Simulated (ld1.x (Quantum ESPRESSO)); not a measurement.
# A TM potential for O, from input to tests

Task: generate the file, and judge it by its errors in other configurations, its logarithmic derivatives, its ghosts and its cutoff.

Program: ld1.x (Quantum ESPRESSO) 7.5. Reference atom: LDA (PW92), scalar-relativistic, spherical and spin-unpolarised. All values are calculated.

### Step 1. Settings

Typed settings, in words:

```json
{
 "element": "oxygen (O, Z = 8)",
 "type": "norm-conserving Troullier–Martins (Kleinman–Bylander form)",
 "frozen core": "[He]",
 "valence charge": "6",
 "reference configuration": "2s2 2p3.5 (charge +0.5)",
 "partial waves": "2s (bound): rc 0.70 bohr; 3d channel at 0.25 Ry: rc 1.40 bohr; 2p (bound): rc 1.35 bohr",
 "local potential": "the p channel",
 "core correction": "not asked for"
}
```

### Step 2. Generation

O.in reads:

```
 &input
   title='O', zed=8., rel=1, dft='PW', iswitch=3,
   config='[He] 2s2 2p3.5 3d-2',
   nld=3, rlderiv=1.55, eminld=-4.0, emaxld=5.0, deld=0.02
 /
 &inputp
   pseudotype=2, tm=.true., lloc=1,
   nlcc=.false.,
   file_pseudopw='O.UPF', file_wfcaegen='ae.wfc', file_wfcncgen='nc.wfc', file_beta='beta', file_chi='chi'
 /
3
2S  1  0   2.00   0.00  0.70  0.70  0.0
3D  3  2  -2.00   0.25  1.40  1.40  0.0
2P  2  1   3.50   0.00  1.35  1.35  0.0
 &test
   configts(1)='2s2 2p3.5'
 /
```

On the command line:

```sh
ld1.x < O.in > O.out
```

Output in O.out (without the banner and most projector matrices):

```text
     Program LD1 v.7.5
     --------------------------- All-electron run ----------------------------

     O
     scalar relativistic calculation

     atomic number is  8.00
     dft =PW   lsd =0 sic =0 latt =0  beta=0.20 tr2=1.0E-14
     Exchange-correlation= PW
                           (   1   4   0   0   0   0   0)
     mesh =1095 r(mesh) =  99.04343 a.u. xmin = -7.00 dx = 0.01250
     1 Ry =  13.60569312 eV, c = 137.03599908

     n l     nl                  e(Ry)          e(Ha)          e(eV)
     1 0     1S 1( 2.00)       -38.1892       -19.0946      -519.5905
     2 0     2S 1( 2.00)        -2.2901        -1.1450       -31.1578
     2 1     2P 1( 3.50)        -1.2077        -0.6039       -16.4318

     final scf error:  1.9E-15 reached in  15 iterations

     Etot =    -148.584619 Ry,     -74.292310 Ha,   -2021.596731 eV

     Ekin =     148.109609 Ry,      74.054805 Ha,    2015.133891 eV
     Encl =    -349.781582 Ry,    -174.890791 Ha,   -4759.020869 eV
     Eh   =      68.214493 Ry,      34.107247 Ha,     928.105459 eV
     Exc  =     -15.127139 Ry,      -7.563569 Ha,    -205.815211 eV

     normalization and overlap integrals

     s(1S/1S) =  1.000000  <r> =   0.2007  <r2> =    0.0544  r(max) =   0.1298
     s(2S/2S) =  1.000000  <r> =   1.1196  <r2> =    1.5168  r(max) =   0.8677
     s(2P/2P) =  1.000000  <r> =   1.1778  <r2> =    1.8033  r(max) =   0.7950

     ------------------------ End of All-electron run ------------------------

     --------------------- Generating NC pseudopotential ---------------------

      Generating local pot.: lloc=1, matching radius rcloc =   1.3500

      Wfc   2S  rcut= 0.702  Using Troullier-Martins method

      Wfc   3D  rcut= 1.413  Using Troullier-Martins method

     ------------------- End of pseudopotential generation -------------------

     [... the all-electron block is printed once more ...]


     Computing logarithmic derivative in   1.55166
     Computing logarithmic derivative in   1.55166
     Computing the partial wave expansion
     R is outside the sphere for l=    0 j= 0.00
       no projector for channel:   1
     R is outside the sphere for l=    2 j= 0.00

     ---------------------- Testing the pseudopotential ----------------------

     O
     scalar relativistic calculation

     atomic number is  8.00   valence charge is  6.00
     dft =PW   lsd =0 sic =0 latt =0  beta=0.20 tr2=1.0E-14
     mesh =1095 r(mesh) =  99.04343 xmin = -7.00 dx = 0.01250

     n l     nl             e AE (Ry)        e PS (Ry)    De AE-PS (Ry)
     1 0     2S   1( 2.00)       -2.29006       -2.29008        0.00003
     2 1     2P   1( 3.50)       -1.20771       -1.20772        0.00001

     eps = 8.6E-17  iter = 12

     Etot =    -148.584619 Ry,     -74.292310 Ha,   -2021.596731 eV
     Etotps =   -30.895876 Ry,     -15.447938 Ha,    -420.359805 eV

     Ekin =      20.756840 Ry,      10.378420 Ha,     282.411191 eV
     Encl =     -73.495199 Ry,     -36.747600 Ha,    -999.953127 eV
     Ehrt =      23.914759 Ry,      11.957379 Ha,     325.376867 eV
     Ecxc =      -5.874858 Ry,      -2.937429 Ha,     -79.931517 eV
     Epseu=       3.802583 Ry,       1.901292 Ha,      51.736782 eV

     ---------------------- End of pseudopotential test ----------------------
```

It took 0.96 s on 1 thread of Neoverse-V1, shared host. (Generation and the later configuration tests together.)

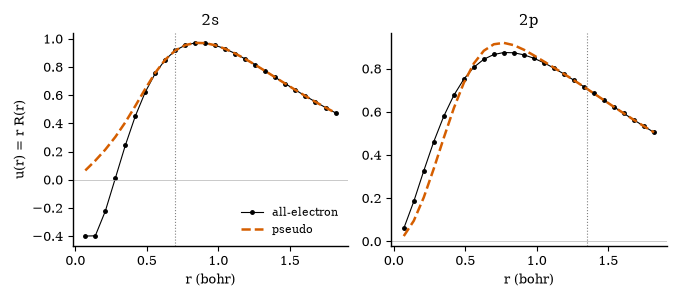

Bound waves of the atom and their pseudo partners (2s, 2p), with the matching radii dotted. The curves join 26 sampled radii.

### Step 3. Testing the new file in other configurations

O.test.in reads:

```
 &input
   title='O', zed=8., rel=1, dft='PW', iswitch=2,
   config='[He] 2s2 2p3.5 3d-2'
 /
 &test
   file_pseudo='O.UPF', nconf=10,
   configts(1)='2s2 2p3.5',
   configts(2)='2s2 2p4',
   configts(3)='2s2 2p3',
   configts(4)='2s2 2p2',
   configts(5)='2s1 2p5',
   configts(6)='2s2 2p4.3',
   configts(7)='2s2 2p0',
   configts(8)='2s2 2p1',
   configts(9)='2s2 2p3.5', lsdts(9)=1,
   configts(10)='2s2 2p4', lsdts(10)=1
 /
```

On the command line:

```sh
ld1.x < O.test.in > O.test.out
```

O.test.out, the pseudopotential blocks:

```text
     ---------------------- Testing the pseudopotential ----------------------

     O
     scalar relativistic calculation

     atomic number is  8.00   valence charge is  6.00
     dft =PW   lsd =0 sic =0 latt =0  beta=0.20 tr2=1.0E-14
     mesh =1095 r(mesh) =  99.04343 xmin = -7.00 dx = 0.01250

     n l     nl             e AE (Ry)        e PS (Ry)    De AE-PS (Ry)
     1 0     2S   1( 2.00)       -2.29006       -2.29008        0.00003
     2 1     2P   1( 3.50)       -1.20771       -1.20772        0.00001

     eps = 8.6E-17  iter = 12

     Etot =    -148.584619 Ry,     -74.292310 Ha,   -2021.596731 eV
     Etotps =   -30.895876 Ry,     -15.447938 Ha,    -420.359805 eV

     Ekin =      20.756840 Ry,      10.378420 Ha,     282.411191 eV
     Encl =     -73.495199 Ry,     -36.747600 Ha,    -999.953127 eV
     Ehrt =      23.914759 Ry,      11.957379 Ha,     325.376867 eV
     Ecxc =      -5.874858 Ry,      -2.937429 Ha,     -79.931517 eV
     Epseu=       3.802583 Ry,       1.901292 Ha,      51.736782 eV

     ---------------------- End of pseudopotential test ----------------------

     ---------------------- Testing the pseudopotential ----------------------

     O
     scalar relativistic calculation

     atomic number is  8.00   valence charge is  6.00
     dft =PW   lsd =0 sic =0 latt =0  beta=0.20 tr2=1.0E-14
     mesh =1095 r(mesh) =  99.04343 xmin = -7.00 dx = 0.01250

     n l     nl             e AE (Ry)        e PS (Ry)    De AE-PS (Ry)
     1 0     2S   1( 2.00)       -1.74585       -1.74431       -0.00154
     2 1     2P   1( 4.00)       -0.67601       -0.67556       -0.00045

     eps = 2.2E-15  iter = 12

     Etot =    -149.052510 Ry,     -74.526255 Ha,   -2027.962713 eV
     Etotps =   -31.363698 Ry,     -15.681849 Ha,    -426.724847 eV
     dEtot_ae =      -0.467891 Ry
     dEtot_ps =      -0.467822 Ry,   Delta E=      -0.000069 Ry

     Ekin =      21.578366 Ry,      10.789183 Ha,     293.588624 eV
     Encl =     -77.411797 Ry,     -38.705898 Ha,   -1053.241149 eV
     Ehrt =      27.129624 Ry,      13.564812 Ha,     369.117343 eV
     Ecxc =      -6.297275 Ry,      -3.148637 Ha,     -85.678791 eV
     Epseu=       3.637384 Ry,       1.818692 Ha,      49.489125 eV

     ---------------------- End of pseudopotential test ----------------------

     ---------------------- Testing the pseudopotential ----------------------

     O
     scalar relativistic calculation

     atomic number is  8.00   valence charge is  6.00
     dft =PW   lsd =0 sic =0 latt =0  beta=0.20 tr2=1.0E-14
     mesh =1095 r(mesh) =  99.04343 xmin = -7.00 dx = 0.01250

     n l     nl             e AE (Ry)        e PS (Ry)    De AE-PS (Ry)
     1 0     2S   1( 2.00)       -2.89585       -2.89745        0.00160
     2 1     2P   1( 3.00)       -1.80734       -1.80685       -0.00049

     eps = 5.6E-16  iter = 10

     Etot =    -147.833561 Ry,     -73.916780 Ha,   -2011.378058 eV
     Etotps =   -30.144839 Ry,     -15.072419 Ha,    -410.141427 eV
     dEtot_ae =       0.751059 Ry
     dEtot_ps =       0.751037 Ry,   Delta E=       0.000022 Ry

     Ekin =      19.580721 Ry,       9.790361 Ha,     266.409286 eV
     Encl =     -68.943133 Ry,     -34.471567 Ha,    -938.019114 eV
     Ehrt =      20.605907 Ry,      10.302953 Ha,     280.357647 eV
     Ecxc =      -5.393075 Ry,      -2.696537 Ha,     -73.376523 eV
     Epseu=       4.004741 Ry,       2.002371 Ha,      54.487277 eV

     ---------------------- End of pseudopotential test ----------------------

     ---------------------- Testing the pseudopotential ----------------------

     O
     scalar relativistic calculation

     atomic number is  8.00   valence charge is  6.00
     dft =PW   lsd =0 sic =0 latt =0  beta=0.20 tr2=1.0E-14
     mesh =1095 r(mesh) =  99.04343 xmin = -7.00 dx = 0.01250

     n l     nl             e AE (Ry)        e PS (Ry)    De AE-PS (Ry)
     1 0     2S   1( 2.00)       -4.26460       -4.26545        0.00085
     2 1     2P   1( 2.00)       -3.18663       -3.17640       -0.01023  !

     eps = 8.8E-15  iter =  7

     Etot =    -145.355710 Ry,     -72.677855 Ha,   -1977.665183 eV
     Etotps =   -27.670897 Ry,     -13.835449 Ha,    -376.481737 eV
     dEtot_ae =       3.228909 Ry
     dEtot_ps =       3.224979 Ry,   Delta E=       0.003931 Ry

     Ekin =      16.130115 Ry,       8.065057 Ha,     219.461390 eV
     Encl =     -58.124312 Ry,     -29.062156 Ha,    -790.821558 eV
     Ehrt =      14.122705 Ry,       7.061352 Ha,     192.149185 eV
     Ecxc =      -4.297821 Ry,      -2.148911 Ha,     -58.474835 eV
     Epseu=       4.498417 Ry,       2.249209 Ha,      61.204082 eV

     ---------------------- End of pseudopotential test ----------------------

     ---------------------- Testing the pseudopotential ----------------------

     O
     scalar relativistic calculation

     atomic number is  8.00   valence charge is  6.00
     dft =PW   lsd =0 sic =0 latt =0  beta=0.20 tr2=1.0E-14
     mesh =1095 r(mesh) =  99.04343 xmin = -7.00 dx = 0.01250

     n l     nl             e AE (Ry)        e PS (Ry)    De AE-PS (Ry)
     1 0     2S   1( 1.00)       -1.77955       -1.77643       -0.00312
     2 1     2P   1( 5.00)       -0.70534       -0.70605        0.00071

     eps = 4.4E-17  iter = 12

     Etot =    -147.980489 Ry,     -73.990245 Ha,   -2013.377122 eV
     Etotps =   -30.294120 Ry,     -15.147060 Ha,    -412.172501 eV
     dEtot_ae =       0.604130 Ry
     dEtot_ps =       0.601756 Ry,   Delta E=       0.002374 Ry

     Ekin =      24.688931 Ry,      12.344466 Ha,     335.910025 eV
     Encl =     -77.481151 Ry,     -38.740575 Ha,   -1054.184758 eV
     Ehrt =      26.931246 Ry,      13.465623 Ha,     366.418274 eV
     Ecxc =      -6.256020 Ry,      -3.128010 Ha,     -85.117483 eV
     Epseu=       1.822872 Ry,       0.911436 Ha,      24.801441 eV

     ---------------------- End of pseudopotential test ----------------------

     ---------------------- Testing the pseudopotential ----------------------

     O
     scalar relativistic calculation

     atomic number is  8.00   valence charge is  6.00
     dft =PW   lsd =0 sic =0 latt =0  beta=0.20 tr2=1.0E-14
     mesh =1095 r(mesh) =  99.04343 xmin = -7.00 dx = 0.01250

     n l     nl             e AE (Ry)        e PS (Ry)    De AE-PS (Ry)
     1 0     2S   1( 2.00)       -1.45412       -1.45192       -0.00220
     2 1     2P   1( 4.30)       -0.39409       -0.39334       -0.00075

     eps = 4.5E-15  iter = 10

     Etot =    -149.212254 Ry,     -74.606127 Ha,   -2030.136134 eV
     Etotps =   -31.523271 Ry,     -15.761636 Ha,    -428.895953 eV
     dEtot_ae =      -0.627635 Ry
     dEtot_ps =      -0.627395 Ry,   Delta E=      -0.000239 Ry

     Ekin =      21.905731 Ry,      10.952866 Ha,     298.042660 eV
     Encl =     -79.424872 Ry,     -39.712436 Ha,   -1080.630429 eV
     Ehrt =      28.952171 Ry,      14.476086 Ha,     393.914360 eV
     Ecxc =      -6.515631 Ry,      -3.257815 Ha,     -88.649672 eV
     Epseu=       3.559328 Ry,       1.779664 Ha,      48.427128 eV

     ---------------------- End of pseudopotential test ----------------------

     ---------------------- Testing the pseudopotential ----------------------

     O
     scalar relativistic calculation

     atomic number is  8.00   valence charge is  6.00
     dft =PW   lsd =0 sic =0 latt =0  beta=0.20 tr2=1.0E-14
     mesh =1095 r(mesh) =  99.04343 xmin = -7.00 dx = 0.01250

     n l     nl             e AE (Ry)        e PS (Ry)    De AE-PS (Ry)
     1 0     2S   1( 2.00)       -7.51614       -7.45841       -0.05773  !
     2 1     2P   1( 0.00)       -6.56122       -6.43575       -0.12547  !

     eps = 8.2E-15  iter =  7

     Etot =    -135.732168 Ry,     -67.866084 Ha,   -1846.730222 eV
     Etotps =   -18.152059 Ry,      -9.076030 Ha,    -246.971349 eV
     dEtot_ae =      12.852451 Ry
     dEtot_ps =      12.743816 Ry,   Delta E=       0.108635 Ry

     Ekin =       4.800203 Ry,       2.400102 Ha,      65.310096 eV
     Encl =     -30.623129 Ry,     -15.311564 Ha,    -416.648892 eV
     Ehrt =       3.813702 Ry,       1.906851 Ha,      51.888063 eV
     Ecxc =      -1.870774 Ry,      -0.935387 Ha,     -25.453178 eV
     Epseu=       5.727938 Ry,       2.863969 Ha,      77.932563 eV

     ---------------------- End of pseudopotential test ----------------------

     ---------------------- Testing the pseudopotential ----------------------

     O
     scalar relativistic calculation

     atomic number is  8.00   valence charge is  6.00
     dft =PW   lsd =0 sic =0 latt =0  beta=0.20 tr2=1.0E-14
     mesh =1095 r(mesh) =  99.04343 xmin = -7.00 dx = 0.01250

     n l     nl             e AE (Ry)        e PS (Ry)    De AE-PS (Ry)
     1 0     2S   1( 2.00)       -5.81439       -5.80041       -0.01398  !
     2 1     2P   1( 1.00)       -4.78075       -4.73586       -0.04490  !

     eps = 3.6E-16  iter = 12

     Etot =    -141.388937 Ry,     -70.694469 Ha,   -1923.694490 eV
     Etotps =   -23.728723 Ry,     -11.864361 Ha,    -322.845719 eV
     dEtot_ae =       7.195682 Ry
     dEtot_ps =       7.167153 Ry,   Delta E=       0.028529 Ry

     Ekin =      11.192151 Ry,       5.596075 Ha,     152.276969 eV
     Encl =     -45.262896 Ry,     -22.631448 Ha,    -615.833078 eV
     Ehrt =       8.352269 Ry,       4.176135 Ha,     113.638412 eV
     Ecxc =      -3.094860 Ry,      -1.547430 Ha,     -42.107715 eV
     Epseu=       5.084614 Ry,       2.542307 Ha,      69.179693 eV

     ---------------------- End of pseudopotential test ----------------------

     ---------------------- Testing the pseudopotential ----------------------

     O
     scalar relativistic calculation

     atomic number is  8.00   valence charge is  6.00
     dft =PW   lsd =1 sic =0 latt =0  beta=0.20 tr2=1.0E-14
     mesh =1095 r(mesh) =  99.04343 xmin = -7.00 dx = 0.01250

     n l     nl             e AE (Ry)        e PS (Ry)    De AE-PS (Ry)
     1 0     2S   1( 1.00)       -2.40014       -2.40970        0.00956  !
     2 1     2P   1( 3.00)       -1.31736       -1.32569        0.00832  !
     1 0     2S   2( 1.00)       -2.09126       -2.07222       -0.01904  !
     2 1     2P   2( 0.50)       -1.01314       -0.99590       -0.01724  !

     eps = 6.8E-15  iter = 15

     Etot =    -148.773711 Ry,     -74.386855 Ha,   -2024.169454 eV
     Etotps =   -31.100755 Ry,     -15.550377 Ha,    -423.147326 eV
     dEtot_ae =      -0.189092 Ry
     dEtot_ps =      -0.204879 Ry,   Delta E=       0.015787 Ry

     Ekin =      21.089985 Ry,      10.544992 Ha,     286.943860 eV
     Encl =     -73.870484 Ry,     -36.935242 Ha,   -1005.059139 eV
     Ehrt =      24.063341 Ry,      12.031671 Ha,     327.398434 eV
     Ecxc =      -6.125057 Ry,      -3.062529 Ha,     -83.335652 eV
     Epseu=       3.741461 Ry,       1.870731 Ha,      50.905171 eV

     ---------------------- End of pseudopotential test ----------------------

     ---------------------- Testing the pseudopotential ----------------------

     O
     scalar relativistic calculation

     atomic number is  8.00   valence charge is  6.00
     dft =PW   lsd =1 sic =0 latt =0  beta=0.20 tr2=1.0E-14
     mesh =1095 r(mesh) =  99.04343 xmin = -7.00 dx = 0.01250

     n l     nl             e AE (Ry)        e PS (Ry)    De AE-PS (Ry)
     1 0     2S   1( 1.00)       -1.83396       -1.84042        0.00646  !
     2 1     2P   1( 3.00)       -0.76115       -0.76758        0.00643  !
     1 0     2S   2( 1.00)       -1.60666       -1.59240       -0.01427  !
     2 1     2P   2( 1.00)       -0.54438       -0.53305       -0.01133  !

     eps = 8.7E-15  iter = 18

     Etot =    -149.160770 Ry,     -74.580385 Ha,   -2029.435664 eV
     Etotps =   -31.480817 Ry,     -15.740408 Ha,    -428.318331 eV
     dEtot_ae =      -0.576151 Ry
     dEtot_ps =      -0.584941 Ry,   Delta E=       0.008790 Ry

     Ekin =      21.774976 Ry,      10.887488 Ha,     296.263635 eV
     Encl =     -77.635930 Ry,     -38.817965 Ha,   -1056.290642 eV
     Ehrt =      27.223946 Ry,      13.611973 Ha,     370.400654 eV
     Ecxc =      -6.444531 Ry,      -3.222265 Ha,     -87.682305 eV
     Epseu=       3.600723 Ry,       1.800361 Ha,      48.990328 eV

     ---------------------- End of pseudopotential test ----------------------
```

Excitation and ionisation energies from 2s2 2p3.5, with the error of the potential. Spin-polarised rows fill open shells by Hund's rule and count from the unpolarised reference.

```csv
valence configuration,charge,ΔE all-electron (eV),error AE − PS (meV)
2s2 2p4,0,-6.366,-0.9
2s2 2p3,+1,10.219,+0.3
2s2 2p2,+2,43.932,+53
2s1 2p5,0,8.220,+32
2s2 2p4.3,-0.3,-8.539,-3.3
2s2 2p0,+4,174.867,+1478
2s2 2p1,+3,97.902,+388
2s2 2p3.5 (spin-polarised),+0.5,-2.573,+215
2s2 2p4 (spin-polarised),0,-7.839,+120
```

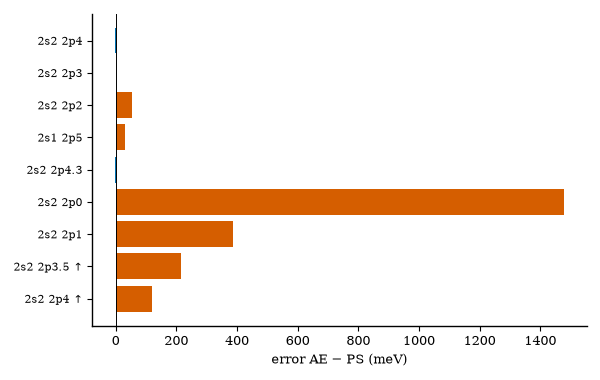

Error of the potential in each test configuration; ↑ marks spin-polarised tests.

### Step 4. Does it scatter like the atom?

Taken from the files of the generation run. The phase is arctan(r·u′/u) with u = r·R, unwrapped, with energies in Ry. A pole is an energy at which the radial function vanishes at the test radius. The pseudo phase is shifted by a multiple of π to meet the all-electron one at the reference energy. Levels narrower than the energy grid can be missing from the poles. The last column is the largest difference on the grid between −1 and +1 Ry.

| channel | radius (bohr) | reference (Ry) | poles AE | poles PS | window around the reference with phases within 0.05 rad (Ry) | largest difference near zero (rad) |
| --- | --- | --- | --- | --- | --- | --- |
| s | 1.55 | -2.29 | -0.71 | -0.69 | below 4.5 | 0.006 |
| p | 1.55 | -1.21 | 0.17 | 0.20 | below 3.2 | 0.010 |
| d | 1.55 | 0.25 | none | none | the whole range | 0.000 |

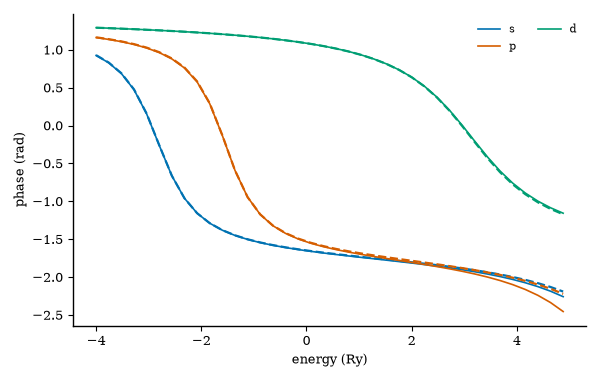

All-electron (solid) and pseudo (dashed) phases against energy.

### Step 5. Plane-wave convergence, by spherical Bessel functions

A separate test, outside the generator: the pseudo-atom's Hamiltonian at the reference potential is diagonalised in spherical Bessel functions j_l(qr) that vanish at 20 bohr, with q² up to the cutoff.

All-electron valence levels (Ry): 2s -2.2901, 2p -1.2077. The lowest levels of each channel (Ry) by cutoff; the last column sums, over occupied levels, occupation times the distance from the level at 400 Ry. A positive value at high cutoff is not a bound level.

```csv
cutoff (Ry),s #1,d #1,p #1,f #1,Σ f·Δε (mRy)
8,-2.1228,-0.0092,-0.4179,0.0432,3098.9
21,-2.1571,-0.0092,-0.7888,0.0432,1732.2
45,-2.2504,-0.0092,-1.1614,0.0432,241.4
80,-2.2857,-0.0092,-1.2073,0.0432,10.2
90,-2.2864,-0.0092,-1.2073,0.0432,8.7
140,-2.2877,-0.0092,-1.2077,0.0432,4.8
200,-2.2898,-0.0092,-1.2077,0.0432,0.6
260,-2.2899,-0.0092,-1.2077,0.0432,0.2
400,-2.2901,-0.0092,-1.2077,0.0432,0.0
```

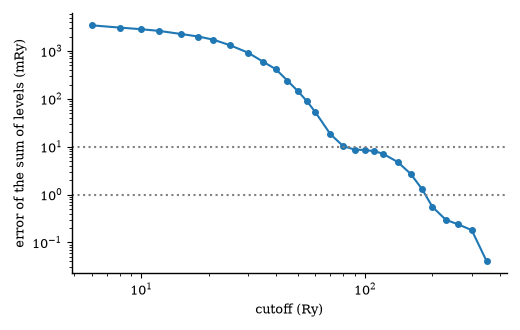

Occupation-weighted error of the valence levels against the cutoff; the dotted lines mark 10 and 1 mRy.

The sum stays within 10 mRy from 90 Ry and within 1 mRy from 200 Ry. The sum leaves out empty levels, which can need more. Ghost test: no level below the all-electron spectrum of its channel (s, d, p, f tested).

### Step 6. Results

| quantity | value |
| --- | --- |
| cutoffs for 10 and 1 mRy, occupied levels | 90 Ry and 200 Ry |
| bound ghosts | none found |
| largest test error (AE − PS), unpolarised tests | +1478 meV, for 2s2 2p0 |
| largest phase difference near zero energy, channels read | 0.010 rad |

**Reading.** The worst unpolarised test, 2s2 2p0, is off by 1478 meV on 174.9 eV; by total energies transferability rates as poor. That test lies far up in energy; among those under 40 eV, nearer to bonding, the largest error is 32 meV. By its cutoff, 90 Ry for the looser tolerance, it is hard. The slowest occupied level is 2s: taken alone it needs 180 Ry to come within 1 mRy, against 80 Ry for 2p. No bound ghost shows below the valence levels. Near zero energy the phases of the channels with partial waves agree within 0.010 rad.
